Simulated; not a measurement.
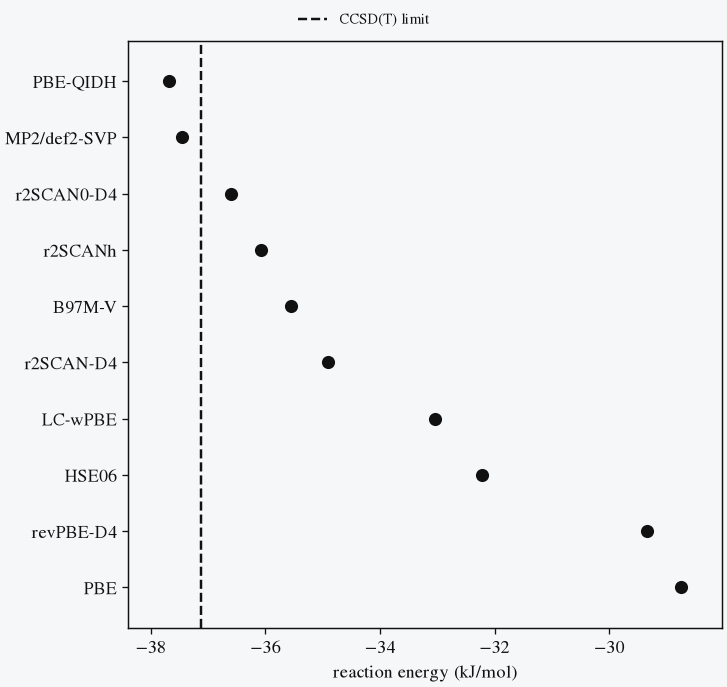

Electronic reaction energy of CH₇FOSi₂ (C[SiH](F)[SiH2]O) + PH₃ (P) → CH₆FPSi (C[SiH](F)P) + SiH₄O (O[SiH3]) (SMILES in brackets) at several levels (functionals in def2-TZVPP unless a basis is named), isolated molecules at PBE0-D4 triple-zeta geometries, minima by their frequencies, no zero-point or thermal terms. The line is frozen-core CCSD(T) at the basis limit (MP2 extrapolated from triple and quadruple zeta, plus CCSD(T) less MP2 in a smaller set). PBE-QIDH holds a correlation term that converges slowly with the basis, so part of the distance to the limit is basis error. No dispersion term is added to PBE-QIDH, r2SCANh, LC-wPBE, HSE06 and PBE. The distance of MP2/def2-SVP to the limit includes basis error.

What do zero-point energy and temperature add?

Zero-point change 2.0 kJ/mol; at 298.15 K and 1 bar the CCSD(T) limit plus thermal terms gives an enthalpy of reaction of −37.2 and a free energy of −38.5 kJ/mol (harmonic PBE0-D4 modes, ideal gas).

What range do the values span, the line included?

From −37.7 kJ/mol (PBE-QIDH) to −28.7 kJ/mol (PBE).

Known limits of this run: one conformer of each flexible molecule.
